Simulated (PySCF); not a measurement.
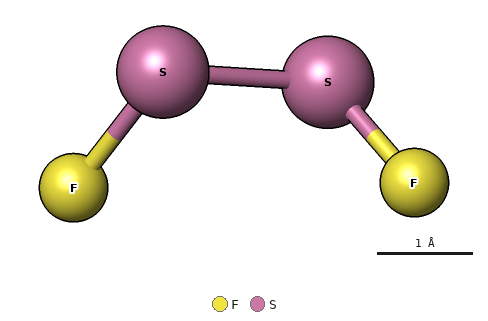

Fig. 1: The input geometry (ball-and-stick view, seen on its broad side). Bond lengths as drawn: F–S 1.63 to 1.69 Å and S–S 1.92 Å.

## S2F2 (charge +1): geometry relaxation (part 1 of 4)

System: S2F2 (Difluorodisulfane), charge +1, multiplicity 2.
Method: HF/3-21G, UHF (PySCF 2.14.0).

The atoms were displaced at random from an optimised geometry. The geometry is that of the parent species in another charge or spin state.

### The program's output
```
#|     Arguments passed to driver run_optimizer():      |#
customengine              <pyscf.geomopt.geometric_solver.PySCFEngine object>
maxiter                   80
----------------------------------------------------------
Custom engine selected.
Bonds will be generated from interatomic distances less than 1.20 times sum of covalent radii
12 internal coordinates being used (instead of 12 Cartesians)
Internal coordinate system (atoms numbered from 1):
Distance 1-2
Distance 2-3
Distance 3-4
Angle 1-2-3
Angle 2-3-4
Dihedral 1-2-3-4
Translation-X 1-4
Translation-Y 1-4
Translation-Z 1-4
Rotation-A 1-4
Rotation-B 1-4
Rotation-C 1-4
<class 'geometric.internal.Distance'> : 3
<class 'geometric.internal.Angle'> : 2
<class 'geometric.internal.Dihedral'> : 1
<class 'geometric.internal.TranslationX'> : 1
<class 'geometric.internal.TranslationY'> : 1
<class 'geometric.internal.TranslationZ'> : 1
<class 'geometric.internal.RotationA'> : 1
<class 'geometric.internal.RotationB'> : 1
<class 'geometric.internal.RotationC'> : 1
> ===== Optimization Info: ====
> Job type: Energy minimization
> Maximum number of optimization cycles: 80
> Initial / maximum trust radius (Angstrom): 0.100 / 0.300
> Convergence Criteria:
> Will converge when all 5 criteria are reached:
>  |Delta-E| < 1.00e-06
>  RMS-Grad  < 3.00e-04
>  Max-Grad  < 4.50e-04
>  RMS-Disp  < 1.20e-03
>  Max-Disp  < 1.80e-03
> === End Optimization Info ===

Geometry optimization cycle 1
Cartesian coordinates (Angstrom)
 Atom        New coordinates             dX        dY        dZ
   F  -1.800338  -0.252571  -0.627161    0.000000  0.000000  0.000000
   S  -0.468203   0.781455  -0.655466    0.000000 -0.000000  0.000000
   S   1.066036  -0.280324  -0.192393    0.000000  0.000000  0.000000
   F   1.224219  -0.290571   1.430389    0.000000  0.000000 -0.000000

WARN: Mole.unit (angstrom) is changed to Bohr

WARN: HOMO -0.301407333222834 >= LUMO -0.301407333222834

converged SCF energy = -988.396084139956  <S^2> = 0.7815527  2S+1 = 2.0313077
--------------- SecondOrderUHF_Scanner gradients ---------------
         x                y                z
0 F    -0.0298685001    -0.0205003273    -0.0046406374
1 S     0.1329791783    -0.0533013220     0.0290321885
2 S    -0.1111983854     0.0754189150     0.0023394345
3 F     0.0080877071    -0.0016172657    -0.0267309856
----------------------------------------------
cycle 1: E = -988.39608414  dE = -988.396  norm(grad) = 0.20382
Step    0 : Gradient = 1.019e-01/1.462e-01 (rms/max) Energy = -988.3960841400
Hessian Eigenvalues: 2.30000e-02 5.00000e-02 5.00000e-02 ... 3.75536e-01 4.52514e-01 4.57442e-01

Geometry optimization cycle 2
Cartesian coordinates (Angstrom)
 Atom        New coordinates             dX        dY        dZ
   F  -1.754722  -0.252248  -0.537496    0.045616  0.000323  0.089665
   S  -0.511334   0.806221  -0.712579   -0.043131  0.024766 -0.057113
   S   1.167996  -0.276731  -0.225229    0.101960  0.003593 -0.032836
   F   1.119775  -0.319254   1.430672   -0.104444 -0.028683  0.000283
converged SCF energy = -988.428427720694  <S^2> = 0.7769076  2S+1 = 2.026729
--------------- SecondOrderUHF_Scanner gradients ---------------
         x                y                z
0 F    -0.0111458425    -0.0079128651    -0.0015105174
1 S     0.0704450896    -0.0312799013     0.0142402768
2 S    -0.0661859140     0.0405725695    -0.0116445738
3 F     0.0068866669    -0.0013798031    -0.0010851856
----------------------------------------------
cycle 2: E = -988.428427721  dE = -0.0323436  norm(grad) = 0.112007
Step    1 : Displace = 9.884e-02/1.083e-01 (rms/max) Trust = 1.000e-01 (=) Grad = 5.600e-02/7.850e-02 (rms/max) E (change) = -988.4284277207 (-3.234e-02) Quality = 1.314
Hessian Eigenvalues: 2.42865e-02 5.00000e-02 5.00000e-02 ... 2.94013e-01 3.82611e-01 4.74306e-01

Geometry optimization cycle 3
Cartesian coordinates (Angstrom)
 Atom        New coordinates             dX        dY        dZ
   F  -1.689018  -0.250857  -0.411232    0.065704  0.001391  0.126265
   S  -0.552335   0.826794  -0.768572   -0.041001  0.020572 -0.055993
   S   1.312825  -0.270814  -0.240455    0.144829  0.005917 -0.015227
   F   0.950243  -0.347134   1.375627   -0.169532 -0.027880 -0.055045
converged SCF energy = -988.447831125811  <S^2> = 0.82142914  2S+1 = 2.0701972
--------------- SecondOrderUHF_Scanner gradients ---------------
         x                y                z
0 F     0.0072589813     0.0090611594    -0.0037537734
1 S     0.0207522361    -0.0268989952     0.0120030700
2 S    -0.0281071380     0.0176849399    -0.0107992911
3 F     0.0000959205     0.0001528960     0.0025499945
----------------------------------------------
cycle 3: E = -988.447831126  dE = -0.0194034  norm(grad) = 0.051702
Step    2 : Displace = 1.408e-01/1.792e-01 (rms/max) Trust = 1.414e-01 (+) Grad = 2.585e-02/3.603e-02 (rms/max) E (change) = -988.4478311258 (-1.940e-02) Quality = 1.321
Hessian Eigenvalues: 2.41832e-02 5.00000e-02 5.00000e-02 ... 2.75310e-01 4.03159e-01 4.76482e-01

Geometry optimization cycle 4
Cartesian coordinates (Angstrom)
 Atom        New coordinates             dX        dY        dZ
   F  -1.668719  -0.257360  -0.357877    0.020300 -0.006504  0.053355
   S  -0.589405   0.862127  -0.807701   -0.037070  0.035333 -0.039130
   S   1.394817  -0.283475  -0.225415    0.081992 -0.012661  0.015040
   F   0.885021  -0.363302   1.346362   -0.065222 -0.016168 -0.029265
converged SCF energy = -988.455210333512  <S^2> = 0.98222052  2S+1 = 2.2201086
--------------- SecondOrderUHF_Scanner gradients ---------------
         x                y                z
0 F     0.0003891517     0.0018949176    -0.0010479015
1 S     0.0172312180    -0.0131570710     0.0077026661
2 S    -0.0160616386     0.0104255468    -0.0075597087
3 F    -0.0015587312     0.0008366065     0.0009049440
----------------------------------------------
cycle 4: E = -988.455210334  dE = -0.00737921  norm(grad) = 0.0310155
Step    3 : Displace = 7.055e-02/8.372e-02 (rms/max) Trust = 2.000e-01 (+) Grad = 1.551e-02/2.301e-02 (rms/max) E (change) = -988.4552103335 (-7.379e-03) Quality = 1.527
Hessian Eigenvalues: 2.36799e-02 5.00000e-02 5.00000e-02 ... 2.65934e-01 4.11968e-01 4.76715e-01

Geometry optimization cycle 5
Cartesian coordinates (Angstrom)
 Atom        New coordinates             dX        dY        dZ
   F  -1.646123  -0.255016  -0.312583    0.022596  0.002344  0.045294
   S  -0.671991   0.911422  -0.873512   -0.082585  0.049295 -0.065811
   S   1.491808  -0.307619  -0.187101    0.096991 -0.024144  0.038314
   F   0.848019  -0.390797   1.328565   -0.037002 -0.027495 -0.017797
converged SCF energy = -988.461723329832  <S^2> = 1.3024149  2S+1 = 2.4919189
--------------- SecondOrderUHF_Scanner gradients ---------------
         x                y                z
0 F    -0.0011343311    -0.0011402124     0.0003815272
1 S     0.0111434906    -0.0047984975     0.0035093508
2 S    -0.0096521745     0.0053071443    -0.0027367290
3 F    -0.0003569850     0.0006315656    -0.0011541490
----------------------------------------------
cycle 5: E = -988.46172333  dE = -0.006513  norm(grad) = 0.0171152
Step    4 : Displace = 8.664e-02/1.169e-01 (rms/max) Trust = 2.828e-01 (+) Grad = 8.558e-03/1.263e-02 (rms/max) E (change) = -988.4617233298 (-6.513e-03) Quality = 1.463
Hessian Eigenvalues: 1.94225e-02 2.87577e-02 5.00000e-02 ... 2.59942e-01 4.13886e-01 4.78444e-01

Geometry optimization cycle 6
Cartesian coordinates (Angstrom)
 Atom        New coordinates             dX        dY        dZ
   F  -1.622428  -0.239260  -0.265549    0.023695  0.015757  0.047033
   S  -0.780484   0.952648  -0.955313   -0.108494  0.041226 -0.081800
   S   1.608972  -0.327992  -0.131305    0.117165 -0.020373  0.055797
   F   0.815654  -0.427407   1.307536   -0.032366 -0.036610 -0.021030
converged SCF energy = -988.470120091488  <S^2> = 1.7641742  2S+1 = 2.8384321
--------------- SecondOrderUHF_Scanner gradients ---------------
         x                y                z
0 F     0.0004156000     0.0031553699    -0.0018741956
1 S     0.0127340633    -0.0107617488     0.0058182459
2 S    -0.0138260519     0.0085627581    -0.0061233606
3 F     0.0006763886    -0.0009563793     0.0021793103
----------------------------------------------
cycle 6: E = -988.470120091  dE = -0.00839676  norm(grad) = 0.0251707
Step    5 : Displace = 1.039e-01/1.415e-01 (rms/max) Trust = 3.000e-01 (+) Grad = 1.259e-02/1.766e-02 (rms/max) E (change) = -988.4701200915 (-8.397e-03) Quality = 2.864
Eigenvalues below 1.0000e-05 (-1.1634e-02) - returning guess
Hessian Eigenvalues: 2.30000e-02 5.00000e-02 5.00000e-02 ... 1.00000e-01 4.28276e-01 4.75503e-01

Geometry optimization cycle 7
Cartesian coordinates (Angstrom)
 Atom        New coordinates             dX        dY        dZ
   F  -1.593068  -0.244420  -0.247898    0.029360 -0.005161  0.017651
   S  -0.808389   0.981693  -0.953767   -0.027905  0.029045  0.001546
   S   1.643172  -0.360286  -0.120471    0.034199 -0.032294  0.010834
   F   0.780000  -0.418998   1.277504   -0.035654  0.008409 -0.030031
converged SCF energy = -988.472516914154  <S^2> = 1.7688529  2S+1 = 2.8417268
--------------- SecondOrderUHF_Scanner gradients ---------------
         x                y                z
0 F    -0.0013778673    -0.0005584896     0.0003754552
1 S     0.0089237503    -0.0037545130     0.0015015486
2 S    -0.0098874192     0.0050850576    -0.0008238316
3 F     0.0023415362    -0.0007720549    -0.0010531722
----------------------------------------------
cycle 7: E = -988.472516914  dE = -0.00239682  norm(grad) = 0.0151599
Step    6 : Displace = 4.258e-02/4.745e-02 (rms/max) Trust = 3.000e-01 (=) Grad = 7.580e-03/1.115e-02 (rms/max) E (change) = -988.4725169142 (-2.397e-03) Quality = 1.574
Hessian Eigenvalues: 2.29606e-02 3.74549e-02 5.00000e-02 ... 1.03901e-01 4.36150e-01 4.91869e-01

Geometry optimization cycle 8
Cartesian coordinates (Angstrom)
 Atom        New coordinates             dX        dY        dZ
   F  -1.533232  -0.255236  -0.220460    0.059837 -0.010815  0.027438
   S  -0.843082   1.027882  -0.917206   -0.034693  0.046189  0.036561
   S   1.702515  -0.430824  -0.106632    0.059344 -0.070538  0.013839
   F   0.695513  -0.383833   1.199666   -0.084487  0.035165 -0.077838
converged SCF energy = -988.474721630071  <S^2> = 1.7692128  2S+1 = 2.8419801
--------------- SecondOrderUHF_Scanner gradients ---------------
         x                y                z
0 F    -0.0009975043    -0.0028603259     0.0022900174
1 S     0.0045898550     0.0016273931    -0.0022717849
2 S    -0.0070802380     0.0027933684     0.0025403702
3 F     0.0034878873    -0.0015604356    -0.0025586028
----------------------------------------------
cycle 8: E = -988.47472163  dE = -0.00220472  norm(grad) = 0.0113503
Step    7 : Displace = 8.847e-02/1.221e-01 (rms/max) Trust = 3.000e-01 (=) Grad = 5.675e-03/8.024e-03 (rms/max) E (change) = -988.4747216301 (-2.205e-03) Quality = 1.437
Hessian Eigenvalues: 1.26110e-02 2.85056e-02 5.00000e-02 ... 1.17393e-01 4.37497e-01 4.98146e-01

Geometry optimization cycle 9
Cartesian coordinates (Angstrom)
 Atom        New coordinates             dX        dY        dZ
   F  -1.518963  -0.280993  -0.271253    0.014268 -0.025757 -0.050793
   S  -0.865949   1.103674  -0.752005   -0.022866  0.075792  0.165201
   S   1.794813  -0.603748  -0.071831    0.092298 -0.172924  0.034800
   F   0.611813  -0.260945   1.050458   -0.083700  0.122889 -0.149208
converged SCF energy = -988.479274027371  <S^2> = 1.7669569  2S+1 = 2.8403922
--------------- SecondOrderUHF_Scanner gradients ---------------
         x                y                z
0 F     0.0021497115    -0.0019689842     0.0035329113
1 S     0.0032659988     0.0020026734    -0.0045909658
2 S    -0.0102286666     0.0056501588     0.0029542708
3 F     0.0048129563    -0.0056838480    -0.0018962163
----------------------------------------------
cycle 9: E = -988.479274027  dE = -0.0045524  norm(grad) = 0.0161579
Step    8 : Displace = 1.689e-01/2.303e-01 (rms/max) Trust = 3.000e-01 (=) Grad = 8.079e-03/1.205e-02 (rms/max) E (change) = -988.4792740274 (-4.552e-03) Quality = 2.816
Eigenvalues below 1.0000e-05 (-1.8492e-02) - returning guess
Hessian Eigenvalues: 2.30000e-02 5.00000e-02 5.00000e-02 ... 1.00000e-01 4.26412e-01 4.84273e-01

Geometry optimization cycle 10
Cartesian coordinates (Angstrom)
 Atom        New coordinates             dX        dY        dZ
   F  -1.640224  -0.281337  -0.431532   -0.121261 -0.000344 -0.160279
   S  -0.837048   1.099762  -0.556938    0.028901 -0.003912  0.195067
   S   1.816366  -0.723409  -0.069286    0.021553 -0.119661  0.002545
   F   0.682620  -0.137027   1.013125    0.070807  0.123918 -0.037333
converged SCF energy = -988.483200789386  <S^2> = 1.7665699  2S+1 = 2.8401197
--------------- SecondOrderUHF_Scanner gradients ---------------
         x                y                z
0 F    -0.0005064657     0.0006026671    -0.0000088018
1 S     0.0057689494    -0.0042452879    -0.0012953748
2 S    -0.0129324882     0.0085917167     0.0032487207
3 F     0.0076700045    -0.0049490960    -0.0019445441
----------------------------------------------
cycle 10: E = -988.483200789  dE = -0.00392676  norm(grad) = 0.0198072
Step    9 : Displace = 1.655e-01/1.920e-01 (rms/max) Trust = 3.000e-01 (=) Grad = 9.904e-03/1.586e-02 (rms/max) E (change) = -988.4832007894 (-3.927e-03) Quality = 1.441
Hessian Eigenvalues: 1.64681e-02 5.00000e-02 5.00000e-02 ... 1.43039e-01 4.23473e-01 4.85355e-01

Geometry optimization cycle 11
Cartesian coordinates (Angstrom)
 Atom        New coordinates             dX        dY        dZ
   F  -1.660980  -0.266695  -0.537102   -0.020756  0.014643 -0.105570
   S  -0.805503   1.066901  -0.305216    0.031545 -0.032861  0.251721
   S   1.879999  -0.864323   0.054760    0.063633 -0.140914  0.124046
   F   0.608198   0.022106   0.742928   -0.074422  0.159133 -0.270197
converged SCF energy = -988.47456598796  <S^2> = 1.7700755  2S+1 = 2.8425872
--------------- SecondOrderUHF_Scanner gradients ---------------
         x                y                z
0 F     0.0001513046     0.0093824993    -0.0012896978
1 S     0.0354142955    -0.0404141192     0.0223372233
2 S    -0.0159180480     0.0119704262     0.0018028516
3 F    -0.0196475521     0.0190611937    -0.0228503771
----------------------------------------------
cycle 11: E = -988.474565988  dE = 0.0086348  norm(grad) = 0.0717465
Step   10 : Displace = 2.320e-01/3.439e-01 (rms/max) Trust = 3.000e-01 (=) Grad = 3.587e-02/5.819e-02 (rms/max) E (change) = -988.4745659880 (+8.635e-03) Quality = -2.917
Rejecting step - quality is lower than -1.0
Hessian Eigenvalues: 1.64681e-02 5.00000e-02 5.00000e-02 ... 1.43039e-01 4.23473e-01 4.85355e-01

Geometry optimization cycle 12
Cartesian coordinates (Angstrom)
 Atom        New coordinates             dX        dY        dZ
   F  -1.642130  -0.281050  -0.457183    0.018851 -0.014356  0.079919
   S  -0.812109   1.088927  -0.443801   -0.006606  0.022026 -0.138584
   S   1.862586  -0.784346  -0.011128   -0.017413  0.079978 -0.065887
   F   0.613367  -0.065542   0.867481    0.005169 -0.087648  0.124553
converged SCF energy = -988.483595028921  <S^2> = 1.7679333  2S+1 = 2.8410796
--------------- SecondOrderUHF_Scanner gradients ---------------
         x                y                z
0 F    -0.0000716652     0.0036404070    -0.0007981617
1 S     0.0147152711    -0.0161392816     0.0075755156
2 S    -0.0132042290     0.0093652312     0.0011199622
3 F    -0.0014393770     0.0031336434    -0.0078973161
----------------------------------------------
cycle 12: E = -988.483595029  dE = -0.00902904  norm(grad) = 0.0297636
Step   11 : Displace = 1.159e-01/1.821e-01 (rms/max) Trust = 1.160e-01 (x) Grad = 1.488e-02/2.312e-02 (rms/max) E (change) = -988.4835950289 (-3.942e-04) Quality = 0.178
Hessian Eigenvalues: 2.35029e-02 5.00000e-02 5.00000e-02 ... 3.34351e-01 4.02491e-01 4.87822e-01

Geometry optimization cycle 13
Cartesian coordinates (Angstrom)
 Atom        New coordinates             dX        dY        dZ
   F  -1.647823  -0.279399  -0.463063   -0.005694  0.001651 -0.005880
   S  -0.855154   1.114152  -0.482092   -0.043045  0.025225 -0.038291
   S   1.873629  -0.793386  -0.017346    0.011043 -0.009040 -0.006218
   F   0.651062  -0.083378   0.917870    0.037696 -0.017837  0.050389
converged SCF energy = -988.486065953732  <S^2> = 1.767629  2S+1 = 2.8408654
--------------- SecondOrderUHF_Scanner gradients ---------------
         x                y                z
0 F    -0.0009097401     0.0010312693    -0.0003867910
1 S     0.0081690819    -0.0069744654     0.0013570315
2 S    -0.0064250060     0.0052254045    -0.0024674930
3 F    -0.0008343358     0.0007177916     0.0014972524
----------------------------------------------
cycle 13: E = -988.486065954  dE = -0.00247092  norm(grad) = 0.0140494
Step   12 : Displace = 4.611e-02/6.620e-02 (rms/max) Trust = 5.797e-02 (-) Grad = 7.025e-03/1.083e-02 (rms/max) E (change) = -988.4860659537 (-2.471e-03) Quality = 1.264
Hessian Eigenvalues: 2.19807e-02 3.46639e-02 5.00000e-02 ... 3.85291e-01 4.36094e-01 4.93106e-01

Geometry optimization cycle 14
Cartesian coordinates (Angstrom)
 Atom        New coordinates             dX        dY        dZ
   F  -1.644549  -0.276374  -0.486404    0.003275  0.003025 -0.023341
   S  -0.919309   1.154905  -0.471283   -0.064155  0.040753  0.010809
   S   1.925558  -0.856571   0.042648    0.051929 -0.063185  0.059993
   F   0.660014  -0.063971   0.870408    0.008952  0.019408 -0.047462
converged SCF energy = -988.488726587846  <S^2> = 1.768038  2S+1 = 2.8411533
--------------- SecondOrderUHF_Scanner gradients ---------------
         x                y                z
0 F    -0.0013956475    -0.0003163469    -0.0001892224
1 S     0.0054961727    -0.0030818886    -0.0004222927
2 S     0.0003550231     0.0008833652    -0.0054342965
3 F    -0.0044555482     0.0025148703     0.0060458116
----------------------------------------------
cycle 14: E = -988.488726588  dE = -0.00266063  norm(grad) = 0.0116247
Step   13 : Displace = 6.839e-02/8.970e-02 (rms/max) Trust = 8.198e-02 (+) Grad = 5.812e-03/7.920e-03 (rms/max) E (change) = -988.4887265878 (-2.661e-03) Quality = 1.706
Hessian Eigenvalues: 6.81396e-03 2.70193e-02 5.00000e-02 ... 3.84043e-01 4.74646e-01 5.60135e-01

Geometry optimization cycle 15
Cartesian coordinates (Angstrom)
 Atom        New coordinates             dX        dY        dZ
   F  -1.613129  -0.272558  -0.508674    0.031419  0.003816 -0.022270
   S  -1.014307   1.215533  -0.461649   -0.094998  0.060628  0.009634
   S   1.989271  -0.946009   0.175073    0.063713 -0.089439  0.132425
   F   0.659880  -0.038976   0.750619   -0.000134  0.024995 -0.119789
converged SCF energy = -988.491840056793  <S^2> = 1.76782  2S+1 = 2.8409998
```

Run time: the PySCF run behind this (4 atoms in its input) needed 18 s on one thread of Arm Neoverse V2. The host was shared, so the time is rough.
